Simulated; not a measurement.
# Barriers and T(E) in SiC/AlN/HfN, part 5 of 6

Aim: where the metal's Fermi level sits in the semiconductor's gap in SiC/AlN/HfN, and what the stack passes. The semiconductor is SiC zinc blende(111), undoped, with its far face capped by hydrogen, and the metal is HfN rock salt(111), with AlN wurtzite(0001) between them (whole bilayers). After relaxation the nearest pair at the metal is Hf–Al at 3.00 Å, at a slant. The common net has a side of 3.097 Å, which strains the semiconductor by +0.0 %, the layer between by -1.1 % and the metal by -3.3 %, against typed lattice constants near PBE's. The first steps treat the bulk crystals alone.

PBE DFT, plane waves, PAW files (the session's first sound run).

So far, transmission at the Fermi level (a spin, zone mean): step 5 (T(E) from the semiconductor into the metal, atomic planes …) 1.1e-4. Also channels of the lower lead: step 5 0.0278.

### Step 6. The contact's transmission, atomic planes in the barrier 8, gap between the electrodes 12.54 Å

Level of this step: PBE DFT, plane waves, PAW files; ballistic transmission by layer matching between semi-infinite leads.

System of this step: SiC/AlN/HfN. The cell holds 36 atoms: 7 C, 7 Si, 10 N, 4 Al, 7 Hf and 1 H. Cell: a = 3.097 Å, b = 3.097 Å, c = 59.699 Å, α = 90.0°, β = 90.0°, γ = 120.0°. Regions: left electrode, 14 atoms (7 C and 7 Si); barrier, 8 atoms (4 N and 4 Al); right electrode, 13 atoms (7 Hf and 6 N). Vacuum lies along c.

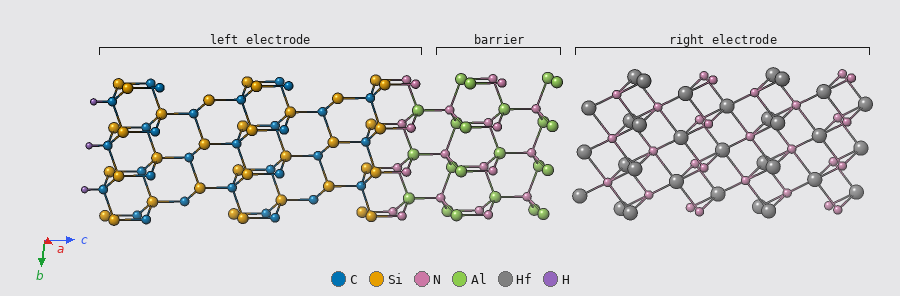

The cell of this step (carbon blue, silicon orange, nitrogen pink, aluminium green, hafnium grey, hydrogen purple). Bonds to atoms that aren't drawn are left out. 1×3×1 cells are drawn. Some periodic images of atoms are drawn too.

A thicker layer between them.

The input, input.yaml:

```yaml
crystal:
  lattice:
    - [3.097, 0.0, 0.0]
    - [-1.5485, 2.6820806755, 0.0]
    - [0.0, 0.0, 59.6986111193]
  atoms:
    - { symbol: C, position: [0.66666667, 0.33333333, 0.1356815485] }
    - { symbol: Si, position: [0.0, 0.0, 0.1462698909] }
    - { symbol: C, position: [0.0, 0.0, 0.178038856] }
    - { symbol: Si, position: [0.33333333, 0.66666667, 0.1886271984] }
    - { symbol: C, position: [0.33333333, 0.66666667, 0.2203961636] }
    - { symbol: Si, position: [0.66666667, 0.33333333, 0.230984506] }
    - { symbol: C, position: [0.66666667, 0.33333333, 0.2627534711] }
    - { symbol: Si, position: [0.0, 0.0, 0.2733418135] }
    - { symbol: C, position: [0.0, 0.0, 0.3051107787] }
    - { symbol: Si, position: [0.33333333, 0.66666667, 0.3156991211] }
    - { symbol: C, position: [0.33333333, 0.66666667, 0.3474680862] }
    - { symbol: Si, position: [0.66666667, 0.33333333, 0.3580564286] }
    - { symbol: C, position: [0.66666667, 0.33333333, 0.3901115668] }
    - { symbol: Si, position: [0.0, 0.0, 0.3998516005] }
    - { symbol: "N", position: [0.0, 0.0, 0.4302991872] }
    - { symbol: Al, position: [0.33333333, 0.66666667, 0.4415040466] }
    - { symbol: "N", position: [0.33333333, 0.66666667, 0.4728453521] }
    - { symbol: Al, position: [0.0, 0.0, 0.4840908385] }
    - { symbol: "N", position: [0.0, 0.0, 0.5154639759] }
    - { symbol: Al, position: [0.33333333, 0.66666667, 0.5266863371] }
    - { symbol: "N", position: [0.33333333, 0.66666667, 0.5580135235] }
    - { symbol: Al, position: [0.0, 0.0, 0.5696409469] }
    - { symbol: Hf, position: [0.33333333, 0.66666667, 0.6099888225] }
    - { symbol: "N", position: [0.66666667, 0.33333333, 0.633046469] }
    - { symbol: Hf, position: [0.0, 0.0, 0.6553390052] }
    - { symbol: "N", position: [0.33333333, 0.66666667, 0.6780795388] }
    - { symbol: Hf, position: [0.66666667, 0.33333333, 0.7008200724] }
    - { symbol: "N", position: [0.0, 0.0, 0.7235606059] }
    - { symbol: Hf, position: [0.33333333, 0.66666667, 0.7463011395] }
    - { symbol: "N", position: [0.66666667, 0.33333333, 0.769041673] }
    - { symbol: Hf, position: [0.0, 0.0, 0.7917822066] }
    - { symbol: "N", position: [0.33333333, 0.66666667, 0.8145227401] }
    - { symbol: Hf, position: [0.66666667, 0.33333333, 0.8372632737] }
    - { symbol: "N", position: [0.0, 0.0, 0.8600038072] }
    - { symbol: Hf, position: [0.33333333, 0.66666667, 0.8827443408] }
    - { symbol: H, position: [0.66666667, 0.33333333, 0.1172556592] }
kpoints:
  mp_grid: { grid: [12, 12, 1] }
scf:
  occupations: { method: fermi_dirac, width: 0.1 }
  max_iter: 150
hamiltonian:
  xc: pbe
efield:
  axis: 3
  dipole_correction: true
output:
  transmission:
    kmesh: [18, 18]
    e_range: [-2.5, 2.5]
    de: 0.05
    leads: [[5, 7], [28, 30]]
  dos: { projected: true, e_range: [-6, 5], de: 0.05 }
  write_potential: true
  write_density: true
  volumetric_format: npy
```

Started as:

```sh
dft run input.yaml --threads 4 --pin off --max-ram 16384MiB --backend cpu --events-out ev --progress --plain --runs-dir out
```

Numbers of over 12 decimals in the logs are rounded to 6 here.

What it wrote:

```text
[...]
Crystal: 36 atoms, lattice volume = 495.881 Å³
Basis set: ecut = 420 eV, 9667 PW (Γ)
Bands: 187, of which v1, the nominal top of the filled ones, is band 151 counted from 1 (150 counted from 0)
Symmetry: 6 space group operations
[...]
k-points: 19 of 144 (time reversal used)
[...]
SCF iter   1: F=—  HF=-122295.934409 eV  |F-HF|=—  |Δ(HF+E_count)|=         —  Δρ=1.61e-2  dr2=3.61e2  ethr=1.77e-3  p=-0.011 e·Å  D=-3.87e-3 V/Å  ΔV_dip=0.23 eV  dr2_dipole=5.44e2  V_vac-E_F(+/−)=4.78/4.60 eV  ⟨swp⟩=7.0  Hψ=15461  notcnv=0  defer=273
[...]
SCF iter  15: F=-122294.417787 eV  HF=-122294.417787 eV  |F-HF|=2.44e-8  |Δ(HF+E_count)|=   1.73e-8  Δρ=1.52e-6  dr2=3.76e-8  ethr=3.32e-11  p=-0.083 e·Å  D=-3.02e-2 V/Å  ΔV_dip=1.81 eV  dr2_dipole=9.62e-12  V_vac-E_F(+/−)=4.52/2.74 eV  ⟨swp⟩=19.0  Hψ=16783  notcnv=0
[...]
SCF 1 converged in 15 iterations: F = -122294.417787 eV  dr2 = 3.76e-8
[...]
transmission: 189 of 1887 steps passed
transmission: 381 of 1887 steps passed
[...]
transmission: 1887 of 1887 steps passed
[...]
SCF converged after 15 iterations
Free energy (F): -122294.417787 eV
[...]
Internal energy: -122294.224135 eV  (E = F + TS)
E sigma→0 (E₀):  -122294.320961 eV
Entropy (-TS):   -0.193651 eV (-5.379 meV/atom)
Fermi energy:    11.809764 eV
Dipole field:    D = -0.030247 V/Å  (p = -0.082889 e·Å, saw-weighted, corrected)
Work function:   Φ+ = 4.5168 eV (in doubt: plateau slope 2.1e-1 eV/Å)   Φ− = 2.7408 eV
[...]
--- Band table (eV; the first three rows and the last of 19) ---
  k-point 0: bands = [... 147 lower, 11.0056, 11.3877, 11.8214, 11.9306, 11.9306, 12.3386, 12.3386, 12.3799, ... 32 higher]
  k-point 1: bands = [... 147 lower, 11.0790, 11.3590, 11.5813, 11.9242, 12.1372, 12.1675, 12.4738, 12.5251, ... 32 higher]
  k-point 2: bands = [... 147 lower, 10.5182, 10.9881, 11.5328, 11.8142, 12.1099, 12.5456, 12.6804, 12.7316, ... 32 higher]
  k-point 18: bands = [... 147 lower, 11.6246, 11.8929, 12.8299, 12.8514, 12.8649, 13.0835, 13.5057, 13.5175, ... 32 higher]
--- Transmission ---
  basis      : 73 plane waves across, 51 finite elements along
  points     : 37, standing for a mesh of 18 x 18
[...]
channels       : 2.777778e-2 a spin
[...]
slowest decay  : 0.0684 /Å at (0.4444, 0.0556)
[...]
channels       : 1.185185e0 a spin
[...]
slowest decay  : 0.3978 /Å at (0.3333, 0.3333)
  junction   : crystal 0 to crystal 1, 16.95 to 44.39 Å
    transmission   : 2.034872e-5 a spin
[...]
```

Wall time 4 min (4 threads of Arm Neoverse V1, shared host); peak memory 3.3 GiB; 16 min of CPU time.

Numbers from this step:

- free energy: -122294.4178 eV
- Fermi energy: 11.81 eV
- transmission at the Fermi level (a spin, zone mean): 2.03e-5
- potential step in the lower lead: 124.6 meV
- potential step in the upper lead: 29.1 meV

One spin. Table of transmission, zone mean by energy, zero at the Fermi level:

```csv
energy (eV),"transmission, zone mean"
-2.500,1.7e-5
-2.000,1.1e-6
-1.500,0
-1.000,0
-0.500,0
0.000,2.0e-5
0.500,4.9e-4
1.000,0.00463
1.500,0.0168
2.000,0.0781
2.500,0.223
```

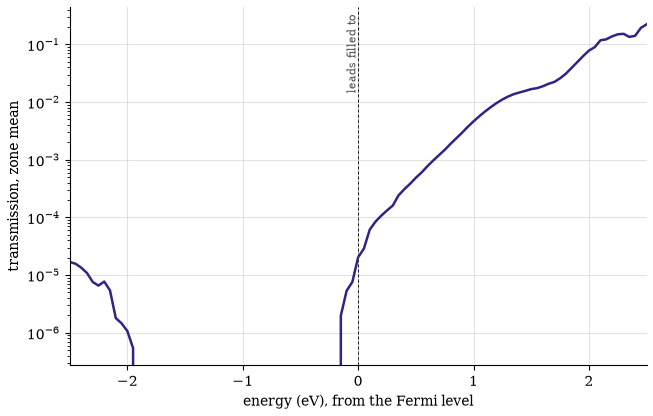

Transmission, zone mean against energy.

One spin. Table of open channels, zone mean by energy, zero at the Fermi level:

```csv
energy (eV),lower lead,upper lead
-2.5000,0.972,0.287
-2.2500,0.657,0.324
-2.0000,0.435,0.417
-1.7500,0.213,0.528
-1.5000,0,0.620
-1.2500,0,0.694
-1.0000,0,0.864
-0.7500,0,0.994
-0.5000,0,1.03
-0.2500,0,1.05
0.0000,0.0278,1.19
0.2500,0.0648,1.39
0.5000,0.139,1.46
0.7500,0.176,1.56
1.0000,0.306,1.59
1.2500,0.343,1.56
1.5000,0.472,1.72
1.7500,0.528,1.70
2.0000,0.602,1.67
2.2500,0.713,1.95
2.5000,0.898,2.21
```

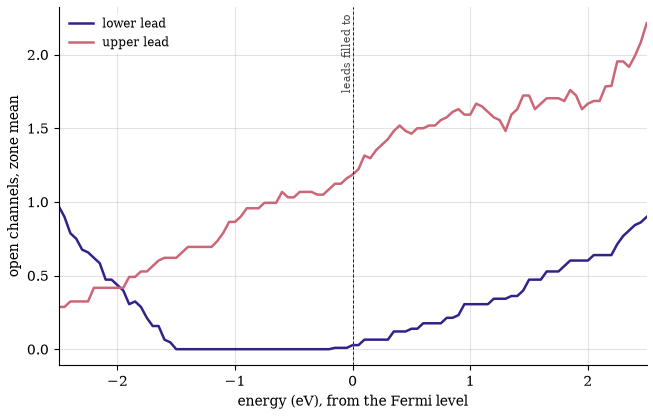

Open channels, zone mean, plotted against energy.

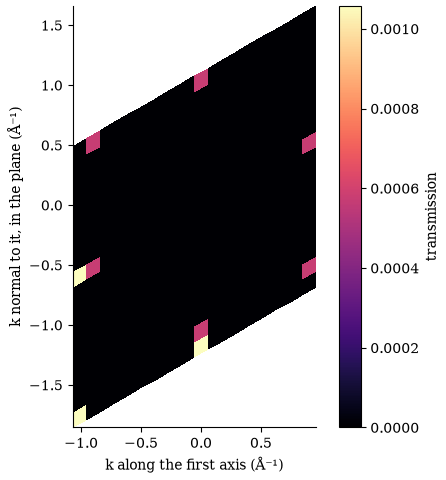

Transmission over k1 and k2. At 0.0000 eV from the Fermi level.

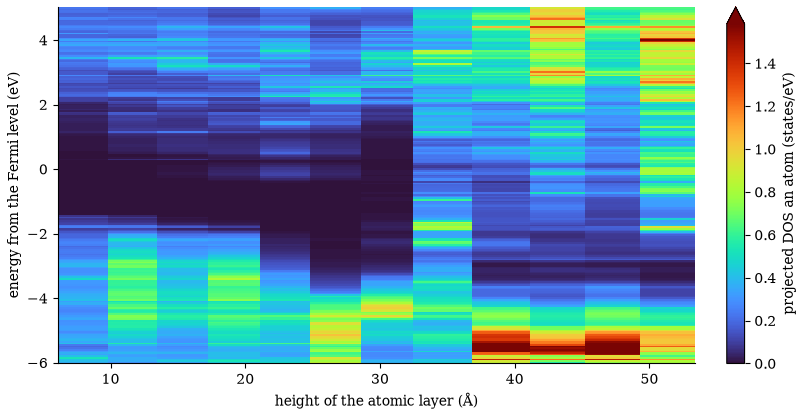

Projected DOS an atom over height of the atomic layer and energy from the Fermi level. Layers: H C Si C Si C Si C Si C Si C Si C Si N Al N Al N Al N Al Hf N Hf N Hf N Hf N Hf N Hf N Hf; projections on atoms miss part of the total, and the computed bands can run out at the top of the range; a column is the mean of 3 neighbouring layers, the last of those left over.

The semiconductor's channels close between -1.55 and -0.15 eV. In the worse lead the potential repeats within 125 meV, which the program flags as too much for a lead, so a field runs through the lead, as a polar stacking gives, or the lead is short. At one or more of this run's solves the program warned of density in the dipole ramp over its bound, where dipole, forces and levels can be off.

### Step 7. T(E) from the semiconductor into the metal, atomic planes in the barrier 12, gap between the electrodes 17.63 Å

System of this step: SiC/AlN/HfN. The cell holds 40 atoms: 7 C, 7 Si, 12 N, 6 Al, 7 Hf and 1 H. Cell: a = 3.097 Å, b = 3.097 Å, c = 64.783 Å, α = 90.0°, β = 90.0°, γ = 120.0°. Regions: left electrode, 14 atoms (7 C and 7 Si); barrier, 12 atoms (6 N and 6 Al); right electrode, 13 atoms (7 Hf and 6 N). Vacuum lies along c.

A thicker layer between them.

The input, input.yaml:

```yaml
crystal:
  lattice:
    - [3.097, 0.0, 0.0]
    - [-1.5485, 2.6820806755, 0.0]
    - [0.0, 0.0, 64.7830326633]
  atoms:
    - { symbol: C, position: [0.66666667, 0.33333333, 0.1250327388] }
    - { symbol: Si, position: [0.0, 0.0, 0.1347900673] }
    - { symbol: C, position: [0.0, 0.0, 0.1640656819] }
    - { symbol: Si, position: [0.33333333, 0.66666667, 0.1738230105] }
    - { symbol: C, position: [0.33333333, 0.66666667, 0.2030986251] }
    - { symbol: Si, position: [0.66666667, 0.33333333, 0.2128559536] }
    - { symbol: C, position: [0.66666667, 0.33333333, 0.2421315682] }
    - { symbol: Si, position: [0.0, 0.0, 0.2518888968] }
    - { symbol: C, position: [0.0, 0.0, 0.2811645114] }
    - { symbol: Si, position: [0.33333333, 0.66666667, 0.2909218399] }
    - { symbol: C, position: [0.33333333, 0.66666667, 0.3201974545] }
    - { symbol: Si, position: [0.66666667, 0.33333333, 0.3299547831] }
    - { symbol: C, position: [0.66666667, 0.33333333, 0.3594941108] }
    - { symbol: Si, position: [0.0, 0.0, 0.3684697092] }
    - { symbol: "N", position: [0.0, 0.0, 0.3965276521] }
    - { symbol: Al, position: [0.33333333, 0.66666667, 0.4068531111] }
    - { symbol: "N", position: [0.33333333, 0.66666667, 0.4357346304] }
    - { symbol: Al, position: [0.0, 0.0, 0.4460975278] }
    - { symbol: "N", position: [0.0, 0.0, 0.4750083807] }
    - { symbol: Al, position: [0.33333333, 0.66666667, 0.4853499678] }
    - { symbol: "N", position: [0.33333333, 0.66666667, 0.5142184762] }
    - { symbol: Al, position: [0.0, 0.0, 0.5245813736] }
    - { symbol: "N", position: [0.0, 0.0, 0.5534922265] }
    - { symbol: Al, position: [0.33333333, 0.66666667, 0.5638338136] }
    - { symbol: "N", position: [0.33333333, 0.66666667, 0.5927023219] }
    - { symbol: Al, position: [0.0, 0.0, 0.6034171804] }
    - { symbol: Hf, position: [0.33333333, 0.66666667, 0.6405983996] }
    - { symbol: "N", position: [0.66666667, 0.33333333, 0.6618463933] }
    - { symbol: Hf, position: [0.0, 0.0, 0.6823893256] }
    - { symbol: "N", position: [0.33333333, 0.66666667, 0.7033450946] }
    - { symbol: Hf, position: [0.66666667, 0.33333333, 0.7243008637] }
    - { symbol: "N", position: [0.0, 0.0, 0.7452566327] }
    - { symbol: Hf, position: [0.33333333, 0.66666667, 0.7662124017] }
    - { symbol: "N", position: [0.66666667, 0.33333333, 0.7871681707] }
    - { symbol: Hf, position: [0.0, 0.0, 0.8081239398] }
    - { symbol: "N", position: [0.33333333, 0.66666667, 0.8290797088] }
    - { symbol: Hf, position: [0.66666667, 0.33333333, 0.8500354778] }
    - { symbol: "N", position: [0.0, 0.0, 0.8709912468] }
    - { symbol: Hf, position: [0.33333333, 0.66666667, 0.8919470159] }
    - { symbol: H, position: [0.66666667, 0.33333333, 0.1080529841] }
kpoints:
  mp_grid: { grid: [12, 12, 1] }
scf:
  occupations: { method: fermi_dirac, width: 0.1 }
  max_iter: 150
hamiltonian:
  xc: pbe
efield:
  axis: 3
  dipole_correction: true
output:
  transmission:
    kmesh: [18, 18]
    e_range: [-2.5, 2.5]
    de: 0.05
    leads: [[5, 7], [32, 34]]
  dos: { projected: true, e_range: [-6, 5], de: 0.05 }
  write_potential: true
  write_density: true
  volumetric_format: npy
```

What it wrote:

```text
[...]
Crystal: 40 atoms, lattice volume = 538.114 Å³
Basis set: ecut = 420 eV, 10465 PW (Γ)
Bands: 199, of which v1, the nominal top of the filled ones, is band 159 counted from 1 (158 counted from 0)
Symmetry: 6 space group operations
[...]
k-points: 19 of 144 (time reversal used)
[...]
points     : 37, standing for a mesh of 18 x 18
[...]
channels       : 2.777778e-2 a spin
[...]
slowest decay  : 0.0691 /Å at (0.4444, 0.0556)
[...]
channels       : 1.185185e0 a spin
[...]
slowest decay  : 0.3978 /Å at (0.3333, 0.3333)
  junction   : crystal 0 to crystal 1, 16.95 to 49.47 Å
    transmission   : 6.783378e-7 a spin
[...]
[key lines of the parts left out:]
SCF converged after 16 iterations
Free energy (F): -124142.861168 eV
Fermi energy:    11.681887 eV
Dipole field:    D = -0.027573 V/Å  (p = -0.081997 e·Å, saw-weighted, corrected)
Work function:   Φ+ = 4.4733 eV (in doubt: plateau slope 4.0e-1 eV/Å)   Φ− = 2.7488 eV
```

Elapsed: 4.8 min, on 4 threads; peak memory 3.7 GiB; 19 min of CPU time.

The semiconductor's channels close between -1.55 and -0.15 eV. In the worse lead the potential repeats within 124 meV, which the program flags as too much for a lead, so a field runs through the lead, as a polar stacking gives, or the lead is short. At one or more of this run's solves the program warned of density in the dipole ramp over its bound, where dipole, forces and levels can be off.

### Step 8. Side by side

Times are for 4 threads of Arm Neoverse V1, shared host. The series side by side:

```csv
no.,gap between the electrodes (Å),potential step in the lower lead (meV),time,memory (GiB)
1,7.46,127.5,3.5 min,2.9
2,12.54,124.6,4 min,3.3
3,17.63,123.6,4.8 min,3.7
```

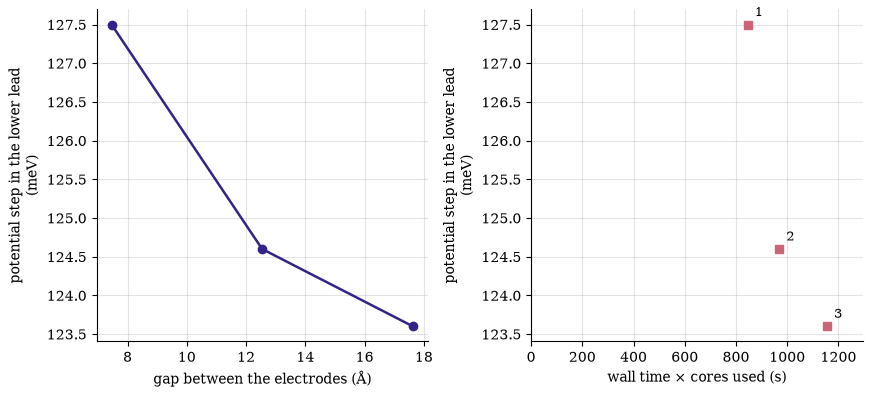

The series as plots; the last panel sets the first result against cost, with the runs numbered as in the table.

The runs together. The transmission, zone mean by energy, zero at the Fermi level:

```csv
energy (eV),7.46,12.54,17.63
-2.500,0.00178,1.7e-5,2.1e-7
-2.000,2.0e-4,1.1e-6,2.2e-8
-1.500,0,0,0
-1.000,0,0,0
-0.500,0,0,0
0.000,1.1e-4,2.0e-5,6.8e-7
0.500,0.00213,4.9e-4,2.0e-5
1.000,0.0263,0.00463,3.3e-4
1.500,0.0788,0.0168,0.00532
2.000,0.0912,0.0781,0.0358
2.500,0.234,0.223,0.101
```

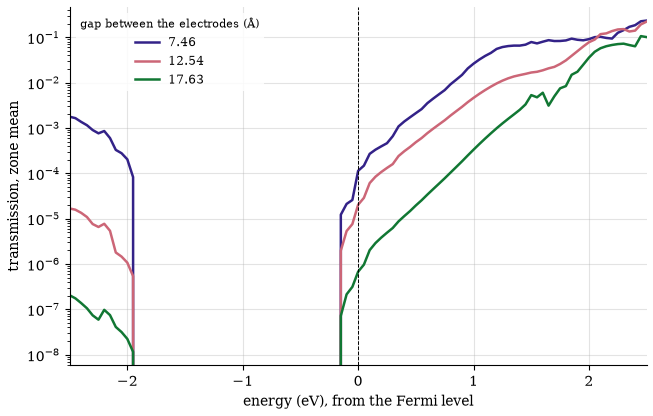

Transmission, zone mean, plotted against energy.

(Continued in part 6 of 6.)

[Logs are printed without paths, hosts, clocks, repeated set-up lines and the standing remarks that a program may print on its own settings, such as how far it seeks lower states.]

[Hosts, paths, dates, database ids (printed as entryN), source tags and the programs' standing remarks are cut or masked in the printed files.]
